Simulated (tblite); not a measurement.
Geometry relaxation, with input and output: C₅H₉NOSi

- system: C₅H₉NOSi
- method: GFN2-xTB geometry optimisation, gas phase (tblite 0.8.0)

It belongs to a series of runs on one base structure; here: constitutional isomer.

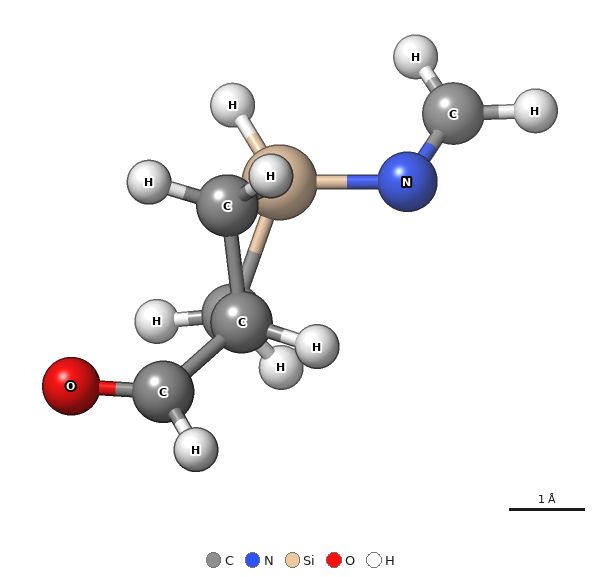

**Figure 1.** The input geometry (ball-and-stick view, seen at a tilt). Bond lengths as drawn: C–C 1.56 to 1.59 Å, C–H 1.08 to 1.10 Å, C–N 1.30 Å, C–O 1.23 Å, C–Si 1.87 to 1.88 Å, H–Si 1.48 Å and N–Si 1.71 Å.

Input:
```
{"job": {"kind": "relax", "xc": "GFN2-xTB", "basis": "xTB"}, "charge": 0, "multiplicity": 1}
C      3.152700    -0.931200     0.010600
N      1.880400    -0.926900     0.271100
Si     0.960600     0.372200    -0.346000
C     -0.681300    -0.261700    -1.001600
C     -1.255000    -0.187700     0.482600
C     -2.774600     0.137100     0.589200
O     -3.348400     1.109900     0.097100
C     -0.263500     0.961300     0.945400
H      3.672800    -0.162500    -0.586000
H      3.771500    -1.747900     0.400400
H      1.703400     1.372300    -1.144000
H     -1.166100     0.406000    -1.702600
H     -0.671700    -1.274000    -1.410200
H     -1.053600    -1.123600     1.024600
H     -3.349900    -0.587600     1.181700
H      0.053300     0.881900     1.994100
H     -0.637800     1.974400     0.763500
```

The first line tells a small driver script what to run in tblite; the rest is the geometry in Å.

Hardware: 1 CPU thread, shared host.

Launched with:
```bash
OMP_NUM_THREADS=1 python <driver script> task.json out
```

What the program printed:
```
step      E/eV     max force
  0    -650.95437    3.359
  1    -651.09650    2.910
  2    -651.20674    0.755
  3    -651.24435    0.713
  4    -651.28022    0.882
  5    -651.29874    0.460
  6    -651.32488    0.704
  7    -651.35150    0.593
  8    -651.36736    0.354
  9    -651.37910    0.279
 10    -651.38660    0.307
 11    -651.39243    0.245
 12    -651.39951    0.214
 13    -651.40865    0.284
 14    -651.41920    0.376
 15    -651.42824    0.284
 16    -651.43407    0.190
 17    -651.43776    0.169
 18    -651.44046    0.187
 19    -651.44339    0.158
 20    -651.44665    0.109
 21    -651.44955    0.117
 22    -651.45177    0.118
 23    -651.45344    0.117
 24    -651.45488    0.088
 25    -651.45635    0.083
 26    -651.45780    0.084
 27    -651.45914    0.108
 28    -651.46045    0.097
 29    -651.46180    0.089
 30    -651.46312    0.117
 31    -651.46437    0.105
 32    -651.46547    0.072
 33    -651.46635    0.075
 34    -651.46696    0.052
 35    -651.46732    0.047
 36    -651.46758    0.048
 37    -651.46792    0.052
 38    -651.46841    0.067
 39    -651.46895    0.082
 40    -651.46932    0.056
 41    -651.46950    0.028
 42    -651.46960    0.028
 43    -651.46972    0.035
 44    -651.46985    0.036
 45    -651.46997    0.033
 46    -651.47008    0.034
 47    -651.47020    0.034
 48    -651.47035    0.044
 49    -651.47051    0.048
 50    -651.47070    0.051
 51    -651.47096    0.049
 52    -651.47142    0.076
 53    -651.47216    0.118
 54    -651.47314    0.126
 55    -651.47420    0.092
 56    -651.47514    0.073
 57    -651.47598    0.073
 58    -651.47697    0.076
 59    -651.47821    0.070
 60    -651.47980    0.126
 61    -651.46823    1.039
 62    -651.48111    0.068
 63    -651.48195    0.074
 64    -651.48039    0.504
 65    -651.48400    0.055
 66    -651.48505    0.070
 67    -651.48045    0.703
 68    -651.48642    0.070
 69    -651.48730    0.097
 70    -651.48226    0.631
 71    -651.48898    0.098
 72    -651.48994    0.100
 73    -651.48583    0.588
 74    -651.49193    0.073
 75    -651.49290    0.073
 76    -651.49311    0.333
 77    -651.49560    0.076
 78    -651.49658    0.066
 79    -651.49855    0.238
 80    -651.50040    0.067
 81    -651.50152    0.078
 82    -651.50425    0.299
 83    -651.50720    0.185
 84    -651.51004    0.160
 85    -651.51105    0.716
 86    -651.51611    0.198
 87    -651.51840    0.166
 88    -651.52179    0.258
 89    -651.52574    0.517
 90    -651.52989    0.383
 91    -651.53773    0.181
 92    -651.54231    0.200
 93    -651.54510    0.075
 94    -651.54623    0.151
 95    -651.54722    0.140
 96    -651.54785    0.188
 97    -651.54873    0.075
 98    -651.54921    0.034
 99    -651.54949    0.043
100    -651.54962    0.029
101    -651.54969    0.031
102    -651.54972    0.015
103    -651.54974    0.014
104    -651.54976    0.014
105    -651.54977    0.013
106    -651.54979    0.013
107    -651.54982    0.015
108    -651.54986    0.015
109    -651.54993    0.018
110    -651.55002    0.021
111    -651.55012    0.025
112    -651.55022    0.031
113    -651.55037    0.035
114    -651.55059    0.040
115    -651.55088    0.041
116    -651.55126    0.048
117    -651.55169    0.055
118    -651.55222    0.048
119    -651.55166    0.274
120    -651.55289    0.048
121    -651.55312    0.044
122    -651.55347    0.120
123    -651.55362    0.044
124    -651.55377    0.024
125    -651.55399    0.023
126    -651.55408    0.025
127    -651.55416    0.031
128    -651.55425    0.034
129    -651.55436    0.027
130    -651.55448    0.022
131    -651.55462    0.021
132    -651.55474    0.018
133    -651.55483    0.016
134    -651.55488    0.029
135    -651.55487    0.056
136    -651.55494    0.026
137    -651.55496    0.018
138    -651.55500    0.010
139    -651.55503    0.014
140    -651.55505    0.022
141    -651.55507    0.021
142    -651.55509    0.012
143    -651.55510    0.011
144    -651.55512    0.008
```

Trajectory as extended XYZ (Å, eV, eV/Å), 6 of the 145 frames kept, from step=0 to step=144:
```
17
Properties=species:S:1:pos:R:3:forces:R:3 step=0 energy=-650.95437
C     3.1527   -0.9312    0.0106   -1.7830  -0.4940   0.6710
N     1.8804   -0.9269    0.2711    3.2870   0.0440  -0.6880
Si    0.9606    0.3722   -0.3460    0.0840   1.0390  -0.7580
C    -0.6813   -0.2617   -1.0016   -0.4550  -0.9300   0.7420
C    -1.2550   -0.1877    0.4826   -0.6930   1.2180  -0.7710
C    -2.7746    0.1371    0.5892    0.4120   1.7210  -1.0260
O    -3.3484    1.1099    0.0971    1.3990  -1.9120   0.8760
C    -0.2635    0.9613    0.9454   -0.5820  -0.5050   0.8430
H     3.6728   -0.1625   -0.5860   -0.2630  -0.3720   0.2960
H     3.7715   -1.7479    0.4004   -0.2810   0.2850  -0.1300
H     1.7034    1.3723   -1.1440   -0.1180  -0.1310   0.1240
H    -1.1661    0.4060   -1.7026   -0.2000   0.0110   0.2280
H    -0.6717   -1.2740   -1.4102   -0.2930   0.1360   0.0130
H    -1.0536   -1.1236    1.0246   -0.0170   0.4290  -0.2530
H    -3.3499   -0.5876    1.1817   -0.0050  -0.1250   0.0420
H     0.0533    0.8819    1.9941   -0.3630   0.0750  -0.2390
H    -0.6378    1.9744    0.7635   -0.1280  -0.4890   0.0300
17
Properties=species:S:1:pos:R:3:forces:R:3 step=29 energy=-651.46180
C     3.2201   -0.9536    0.0110   -0.0350   0.0030   0.0090
N     1.9979   -0.7188    0.1219   -0.0490   0.0200   0.0000
Si    0.9360    0.5105   -0.4300   -0.0440   0.0540  -0.0270
C    -0.6925   -0.3361   -0.9524    0.0260  -0.0250   0.0010
C    -1.2365   -0.2112    0.4891    0.0140   0.0150  -0.0130
C    -2.6720    0.1931    0.5393    0.0070   0.0100   0.0030
O    -3.1228    1.1729    0.0109   -0.0810   0.0360  -0.0100
C    -0.2791    0.8944    0.9908    0.0300  -0.0170   0.0100
H     3.9293   -0.3305   -0.5341    0.0330   0.0470  -0.0380
H     3.6293   -1.8391    0.4857    0.0310  -0.0500   0.0230
H     1.4007    1.6384   -1.2439    0.0260  -0.0350   0.0190
H    -1.2658    0.3055   -1.6192   -0.0040  -0.0610   0.0100
H    -0.7055   -1.3476   -1.3464    0.0050  -0.0050   0.0050
H    -1.0922   -1.1373    1.0452    0.0830   0.0080  -0.0230
H    -3.3273   -0.4913    1.1194   -0.0490   0.0460  -0.0210
H     0.0120    0.7914    2.0317    0.0020  -0.0030  -0.0070
H    -0.7387    1.8713    0.8507    0.0040  -0.0420   0.0590
17
Properties=species:S:1:pos:R:3:forces:R:3 step=58 energy=-651.47697
C     3.2441   -0.8719   -0.0458    0.0040   0.0120  -0.0100
N     2.0158   -0.7001    0.1058    0.0220   0.0000  -0.0020
Si    0.9009    0.4979   -0.4149   -0.0040  -0.0130   0.0310
C    -0.6883   -0.4325   -0.9046    0.0080  -0.0080  -0.0280
C    -1.2822   -0.2333    0.5109    0.0170   0.0200  -0.0270
C    -2.6706    0.3178    0.4596    0.0420   0.0130   0.0020
O    -2.9770    1.3159   -0.1349   -0.0620   0.0400  -0.0200
C    -0.2713    0.8051    1.0585    0.0020   0.0120   0.0060
H     3.8960   -0.2018   -0.6094    0.0430  -0.0060  -0.0050
H     3.7185   -1.7396    0.4038    0.0020  -0.0010  -0.0010
H     1.3338    1.6397   -1.2285   -0.0390  -0.0460   0.0420
H    -1.2745    0.1057   -1.6448   -0.0100  -0.0050  -0.0010
H    -0.6289   -1.4732   -1.2062   -0.0040  -0.0240  -0.0040
H    -1.2456   -1.1580    1.0876   -0.0270   0.0440  -0.0210
H    -3.4382   -0.2542    1.0198    0.0030  -0.0320   0.0230
H     0.0596    0.5902    2.0699    0.0180   0.0040   0.0020
H    -0.6993    1.8044    1.0432   -0.0150  -0.0120   0.0130
17
Properties=species:S:1:pos:R:3:forces:R:3 step=86 energy=-651.51611
C     3.3438   -0.5776   -0.2544   -0.0920   0.0100   0.0600
N     2.1263   -0.5968    0.0268    0.0750   0.0070  -0.0220
Si    0.7670    0.3958   -0.3136    0.0280  -0.0330   0.0040
C    -0.6976   -0.7516   -0.7063   -0.0050   0.0380  -0.0120
C    -1.4647   -0.2406    0.5283    0.0660  -0.0060  -0.0230
C    -2.5030    0.7604    0.1560   -0.0920   0.1410  -0.0400
O    -2.3537    1.6778   -0.6071    0.1240  -0.1400   0.0510
C    -0.2996    0.4632    1.2640    0.0070   0.0220  -0.0140
H     3.8364    0.1968   -0.8499   -0.0210  -0.0590   0.0290
H     3.9740   -1.3803    0.1230    0.0360   0.0570  -0.0630
H     0.8526    1.6218   -1.0892    0.0220   0.1240  -0.0640
H    -1.2393   -0.6083   -1.6345   -0.0020  -0.0220  -0.0490
H    -0.4584   -1.8012   -0.5881   -0.0210  -0.1370  -0.0860
H    -1.9107   -1.0360    1.1182   -0.1270  -0.1240   0.0880
H    -3.4804    0.6150    0.6642   -0.0010   0.0300   0.0090
H     0.0663   -0.1627    2.0718    0.0140   0.0540   0.0710
H    -0.5660    1.4363    1.6610   -0.0090   0.0380   0.0620
17
Properties=species:S:1:pos:R:3:forces:R:3 step=115 energy=-651.55088
C     3.3231   -0.4729   -0.2925   -0.0090  -0.0170  -0.0200
N     2.1255   -0.5890    0.0409    0.0180   0.0080  -0.0090
Si    0.7145    0.3420   -0.2793   -0.0150   0.0250  -0.0060
C    -0.7195   -0.8530   -0.6589   -0.0130   0.0140   0.0100
C    -1.5136   -0.2853    0.5305    0.0220   0.0250   0.0050
C    -2.3715    0.8518    0.0942    0.0050  -0.0110  -0.0240
O    -2.0591    1.6402   -0.7576   -0.0250  -0.0170   0.0140
C    -0.3436    0.3666    1.3111    0.0150  -0.0070  -0.0080
H     3.7256    0.3426   -0.8993   -0.0120  -0.0100   0.0190
H     4.0359   -1.2285    0.0263    0.0150   0.0140   0.0090
H     0.7810    1.5831   -1.0438    0.0010  -0.0110   0.0050
H    -1.2382   -0.7534   -1.6076   -0.0150  -0.0120   0.0050
H    -0.4785   -1.9003   -0.4992    0.0090   0.0010  -0.0140
H    -2.0864   -1.0168    1.1040   -0.0050   0.0170  -0.0120
H    -3.3269    0.9675    0.6472    0.0260   0.0030  -0.0020
H     0.0248   -0.3014    2.0846   -0.0280   0.0010   0.0300
H    -0.6001    1.3189    1.7693    0.0100  -0.0230  -0.0020
17
Properties=species:S:1:pos:R:3:forces:R:3 step=144 energy=-651.55512
C     3.3429   -0.4951   -0.2507   -0.0010  -0.0010  -0.0020
N     2.1367   -0.6145    0.0495   -0.0010   0.0010   0.0000
Si    0.7363    0.3226   -0.2921    0.0010   0.0020   0.0040
C    -0.7212   -0.8300   -0.7048   -0.0050   0.0000   0.0050
C    -1.5030   -0.2884    0.5008   -0.0030   0.0010   0.0030
C    -2.4077    0.8336    0.1231    0.0010  -0.0010   0.0060
O    -2.2956    1.5116   -0.8617   -0.0020   0.0010  -0.0060
C    -0.3419    0.3785    1.2842   -0.0040  -0.0010   0.0010
H     3.7577    0.3208   -0.8468    0.0010   0.0040   0.0000
H     4.0518   -1.2428    0.0937   -0.0010  -0.0050  -0.0020
H     0.8200    1.5752   -1.0394    0.0000  -0.0010  -0.0050
H    -1.2420   -0.6783   -1.6455    0.0060   0.0050   0.0000
H    -0.5031   -1.8886   -0.5949    0.0020  -0.0020   0.0020
H    -2.0482   -1.0367    1.0795    0.0020  -0.0020  -0.0060
H    -3.1907    1.0576    0.8780    0.0020   0.0000  -0.0030
H     0.0005   -0.2613    2.0926    0.0060   0.0010   0.0040
H    -0.5996    1.3479    1.7044   -0.0030  -0.0010   0.0000
```

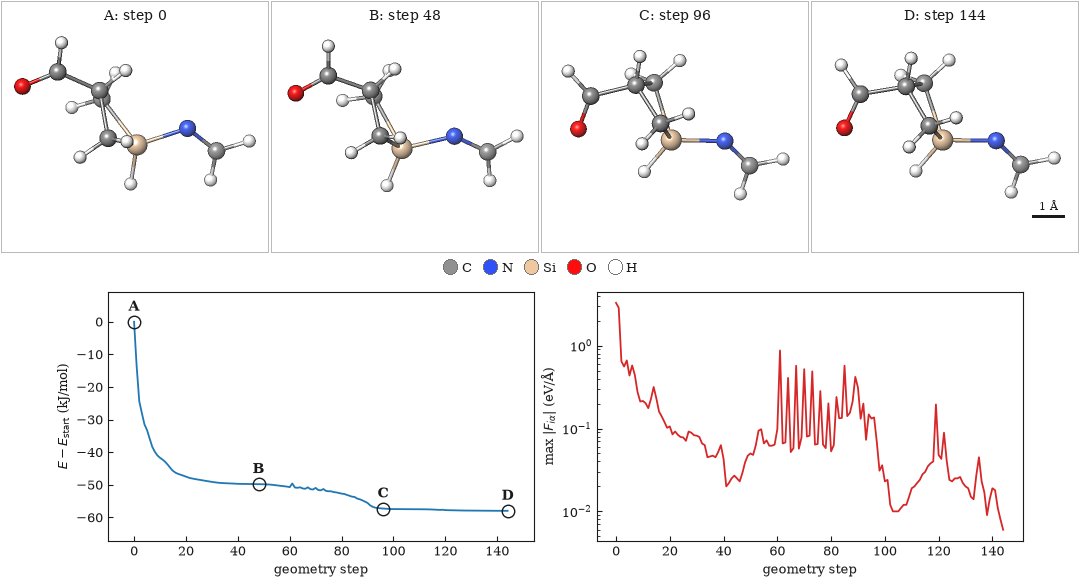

**Figure 2.** Frames of the relaxation (ball-and-stick view, seen at a tilt) above the curves, on which the letters mark them (steps are counted from 0).

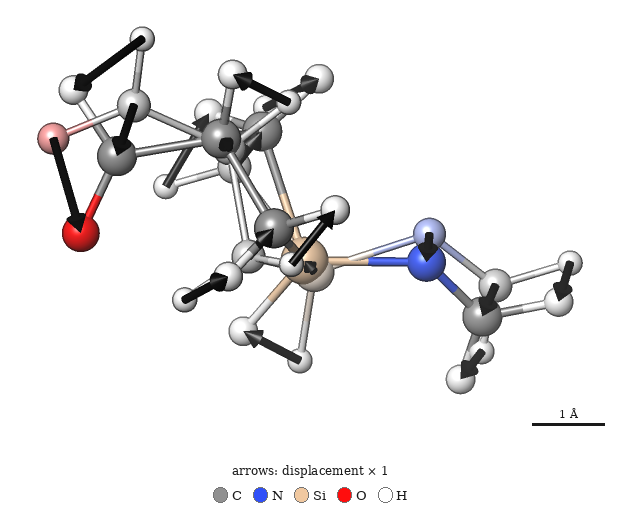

**Figure 3.** Start (faint) and end (solid) with the displacements as black arrows, at true length (ball-and-stick view, seen at a tilt). The two geometries are laid on each other by the best rigid fit. H15 moves most after the best rigid fit: 1.66 Å. By element the largest moves are H 1.66 Å, O 1.46 Å, C 0.90 Å, N 0.47 Å, Si 0.24 Å. Distances before and after: C5–C6 1.558 → 1.490 Å, C4–C5 1.593 → 1.536 Å, C1–N2 1.299 → 1.249 Å, Si3–C8 1.874 → 1.911 Å. Among the angles that change: C1–N2–Si3 117.2° → 133.4°, C6–C5–C8 116.0° → 105.0°, N2–Si3–H11 116.0° → 121.5°. Over 144 geometry steps the energy falls by 58.0 kJ/mol. Largest force component: 3.3 eV/Å at the start, 0.006 eV/Å at the end. (Atoms are counted from 1 in the order of the input.)

Summary:

| quantity | value |
| --- | --- |
| outcome | converged |
| total energy | −651.5551 eV |
| wall time | 3 s |
| peak memory | 0.18 GiB |

Hardware: one thread of AMD EPYC. The machine was shared with other jobs.
